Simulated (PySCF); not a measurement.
## Run report: C2H9BO2Si, spin–spin coupling calculation

C2H9BO2Si, computed with mPW1PW91/MINI indirect spin-spin coupling, non-relativistic, gas phase (PySCF 2.14.0).

The geometry comes from this level: GFN2-xTB. It belongs to a series of runs on one base structure; here: mPW1PW91/MINI; aux def2-universal-jkfit; conv 1e-11.

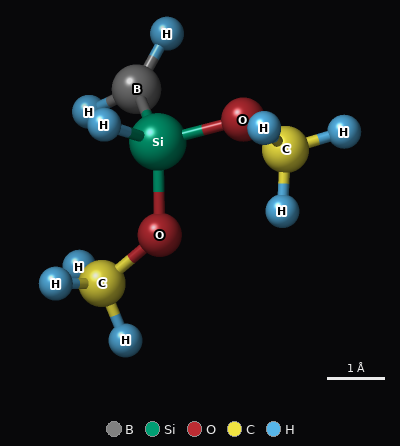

**Figure 1.** The structure as given in the input (ball-and-stick view, seen at a tilt).

### The input
```
{"job": {"kind": "j", "xc": "mPW1PW91", "basis": "MINI", "scf": {"aux": "def2-universal-jkfit", "conv": 1e-11}}, "charge": 0, "multiplicity": 1}
B     -1.174295     2.029602    -0.327629
Si    -0.061297     0.572772     0.343938
O      1.446061     0.792982    -0.224322
C      2.543555    -0.067311    -0.117330
O     -0.471102    -0.929180    -0.192009
C     -1.683604    -1.598242    -0.035775
H     -2.336549     1.900623    -0.379979
H     -0.749035     3.068188    -0.646406
H     -0.015488     0.456452     1.828471
H      2.938451    -0.051913     0.901487
H      3.313148     0.280119    -0.808121
H      2.261877    -1.090536    -0.369359
H     -1.647413    -2.510030    -0.634329
H     -2.521269    -0.981840    -0.372367
H     -1.847452    -1.863696     1.011818
```

The first line tells a small driver script what to run in PySCF; the rest is the geometry in Å.

Machine: 1 CPU thread, shared host.

Run as:
```bash
OMP_NUM_THREADS=1 python <driver script> task.json out
```

### The program's output
```
final grid: 116320 points
cycle   1  E = -542.5723811431  dE =  8.419e-01  |g| = 6.682e-01  |ddm| = 5.439e+00
cycle   2  E = -541.0037199254  dE =  1.569e+00  |g| = 1.863e+00  |ddm| = 4.075e+00
cycle   3  E = -542.7036988939  dE = -1.700e+00  |g| = 2.402e-01  |ddm| = 3.631e+00
cycle   4  E = -542.7279538755  dE = -2.425e-02  |g| = 9.763e-02  |ddm| = 5.096e-01
cycle   5  E = -542.7316880805  dE = -3.734e-03  |g| = 3.642e-02  |ddm| = 2.487e-01
cycle   6  E = -542.7321260116  dE = -4.379e-04  |g| = 9.865e-03  |ddm| = 7.962e-02
cycle   7  E = -542.7321601998  dE = -3.419e-05  |g| = 2.074e-03  |ddm| = 2.290e-02
cycle   8  E = -542.7321619653  dE = -1.766e-06  |g| = 3.317e-04  |ddm| = 4.934e-03
cycle   9  E = -542.7321620520  dE = -8.663e-08  |g| = 1.457e-04  |ddm| = 1.406e-03
cycle  10  E = -542.7321620643  dE = -1.231e-08  |g| = 2.481e-05  |ddm| = 4.870e-04
cycle  11  E = -542.7321620648  dE = -5.268e-10  |g| = 3.804e-06  |ddm| = 1.252e-04
cycle  12  E = -542.7321620648  dE = -1.592e-11  |g| = 1.562e-06  |ddm| = 1.609e-05
cycle  13  E = -542.7321620648  dE = -2.274e-13  |g| = 3.412e-07  |ddm| = 4.875e-06
converged SCF energy = -542.7321620648

Indirect spin-spin couplings (Hz)
  i      j    bonds     total        FC       PSO       DSO        SD
  0 B    1 Si   1    -45.212   -46.180     1.578    -0.119    -0.492
  0 B    2 O    2     -8.930    -8.063    -0.655     0.006    -0.218
  0 B    3 C    3      1.680     1.705     0.059    -0.111     0.027
  0 B    4 O    2      0.071    -0.385     0.565     0.023    -0.132
  0 B    5 C    3     -0.207    -0.150    -0.018    -0.026    -0.012
  0 B    6 H    1     70.993    73.232    -3.215     0.675     0.300
  0 B    7 H    1     75.236    77.532    -3.267     0.665     0.305
  0 B    8 H    2     13.213    13.382     0.027    -0.280     0.083
  0 B    9 H    4     -0.500    -0.158     0.002    -0.364     0.019
  0 B   10 H    4     -0.546    -0.281     0.040    -0.299    -0.007
  0 B   11 H    4     -0.511    -0.148     0.010    -0.375     0.002
  0 B   12 H    4     -0.267     0.036     0.019    -0.309    -0.012
  0 B   13 H    4      0.729     0.680    -0.129     0.210    -0.032
  1 Si   2 O    1    -24.603   -18.240    -6.421     0.083    -0.025
  1 Si   3 C    2      2.155     2.015     0.097     0.049    -0.006
  1 Si   4 O    1    -27.024   -21.506    -5.456     0.082    -0.144
  1 Si   5 C    2      0.770     0.661     0.082     0.045    -0.019
  1 Si   6 H    2     -0.226    -0.186     0.048    -0.020    -0.069
  1 Si   7 H    2      1.133     1.133     0.066     0.004    -0.069
  1 Si   8 H    1   -124.887  -124.778     0.672    -0.589    -0.192
  1 Si   9 H    3      0.822     0.496     0.212     0.104     0.009
  1 Si  10 H    3     -4.742    -5.090     0.070     0.360    -0.083
  1 Si  11 H    3     -0.003    -0.321     0.286     0.039    -0.007
  1 Si  12 H    3     -5.069    -5.371     0.046     0.349    -0.093
  1 Si  13 H    3      0.174    -0.003     0.176     0.020    -0.019
  1 Si  14 H    3      0.800     0.562     0.175     0.073    -0.010
  2 O    3 C    1     12.101    11.432     0.829    -0.160         -
  2 O    5 C    3      0.158     0.036     0.067     0.055         -
  2 O    6 H    3     -5.294    -5.209    -0.236     0.150         -
  2 O    7 H    3      0.569     0.879    -0.263    -0.047         -
  2 O    8 H    2     -5.995    -6.223     0.131     0.097         -
  2 O    9 H    2     -1.212    -0.783    -0.454     0.025         -
  2 O   10 H    2     -7.443    -6.648    -0.804     0.009         -
  2 O   11 H    2     -0.852    -0.565    -0.303     0.016         -
  2 O   12 H    4      0.584     0.407     0.027     0.150         -
  2 O   13 H    4      0.289     0.165    -0.049     0.174         -
  3 C    4 O    3      0.002     0.019    -0.009    -0.008         -
  3 C    6 H    4      0.368     0.636     0.031    -0.299         -
  3 C    7 H    4     -0.353    -0.139     0.019    -0.233         -
  3 C    8 H    3     -0.673    -0.546    -0.021    -0.106         -
  3 C    9 H    1     74.100    73.288    -0.195     1.008         -
  3 C   10 H    1     78.613    77.745    -0.103     0.971         -
  3 C   11 H    1     75.120    74.289    -0.212     1.042         -
  3 C   13 H    5     -0.215     0.036     0.026    -0.277         -
  3 C   14 H    5     -0.162     0.000     0.012    -0.174         -
  4 O    5 C    1     13.212    12.328     1.044    -0.159         -
  4 O    6 H    3      0.469     0.267     0.191     0.012         -
  4 O    7 H    3      0.360     0.099     0.111     0.150         -
  4 O    8 H    2     -5.956    -6.062     0.055     0.051         -
  4 O    9 H    4     -0.577    -0.516    -0.124     0.063         -
  4 O   11 H    4     -1.612    -1.317    -0.075    -0.220         -
  4 O   12 H    2     -7.141    -6.328    -0.823     0.010         -
  4 O   13 H    2     -1.382    -0.997    -0.415     0.030         -
  4 O   14 H    2     -1.593    -1.148    -0.477     0.032         -
  5 C    6 H    4      0.202     0.163    -0.023     0.063         -
  5 C    8 H    3     -0.826    -0.694    -0.026    -0.105         -
  5 C    9 H    5     -0.230    -0.008     0.010    -0.232         -
  5 C   10 H    5     -0.202     0.060     0.022    -0.284         -
  5 C   12 H    1     78.077    77.178    -0.066     0.965         -
  5 C   13 H    1     74.157    73.311    -0.169     1.015         -
  5 C   14 H    1     74.579    73.738    -0.160     1.001         -
  6 H    7 H    2     -8.274    -6.513    -0.381    -1.381         -
  6 H    8 H    3     -0.984    -0.403     0.080    -0.662         -
  6 H    9 H    5     -1.001    -0.114     0.121    -1.008         -
  6 H   10 H    5     -0.835    -0.028     0.123    -0.930         -
  6 H   11 H    5     -0.861    -0.035     0.106    -0.931         -
  6 H   12 H    5     -0.597    -0.054     0.115    -0.658         -
  6 H   13 H    5      1.033    -0.150    -0.269     1.452         -
  6 H   14 H    5     -0.206    -0.013     0.018    -0.212         -
  7 H    8 H    3     -0.172     0.661     0.114    -0.948         -
  7 H    9 H    5     -0.713    -0.036     0.088    -0.766         -
  7 H   10 H    5     -0.437     0.000     0.050    -0.487         -
  7 H   11 H    5     -0.817     0.029     0.125    -0.971         -
  7 H   12 H    5     -0.876    -0.049     0.136    -0.963         -
  7 H   13 H    5     -0.339     0.046     0.009    -0.395         -
  7 H   14 H    5     -0.843    -0.031     0.108    -0.921         -
  8 H    9 H    4      3.392     2.845    -0.127     0.674         -
  8 H   10 H    4     -1.117     0.119     0.220    -1.456         -
  8 H   11 H    4     -0.208     0.220     0.048    -0.476         -
  8 H   12 H    4     -1.275    -0.118     0.201    -1.358         -
  8 H   13 H    4      0.271     0.867     0.077    -0.673         -
  8 H   14 H    4      2.141     1.502    -0.156     0.795         -
  9 H   10 H    2     -8.202    -6.811     0.584    -1.975         -
  9 H   11 H    2     -7.835    -6.632     0.547    -1.751         -
  9 H   12 H    6     -0.599     0.030     0.100    -0.729         -
  9 H   13 H    6     -0.892     0.009     0.160    -1.061         -
  9 H   14 H    6     -0.393    -0.004     0.047    -0.436         -
 10 H   11 H    2     -8.155    -6.821     0.569    -1.902         -
 10 H   12 H    6     -0.616     0.008     0.099    -0.723         -
 10 H   13 H    6     -0.864     0.004     0.150    -1.018         -
 10 H   14 H    6     -0.850    -0.000     0.154    -1.004         -
 11 H   13 H    6     -0.747    -0.011     0.117    -0.853         -
 11 H   14 H    6     -0.281    -0.001     0.016    -0.296         -
 12 H   13 H    2     -8.432    -7.075     0.573    -1.930         -
 12 H   14 H    2     -8.174    -6.792     0.585    -1.968         -
 13 H   14 H    2     -7.649    -6.397     0.549    -1.800         -
```

### Results in brief

```json
{"quantity": "outcome", "value": "converged"}
{"quantity": "total energy", "value": "−542.732162 hartree"}
{"quantity": "HOMO", "value": "−8.40 eV"}
{"quantity": "LUMO", "value": "−4.74 eV"}
{"quantity": "dipole moment", "value": "1.12 D"}
{"quantity": "wall time", "value": "6.1 s"}
{"quantity": "peak memory", "value": "0.46 GiB"}
```

### Notes

Settings chosen away from the usual ones: mPW1PW91/MINI; aux def2-universal-jkfit; conv 1e-11.

Hardware: one thread of Arm Neoverse V1. The machine was shared with other jobs.
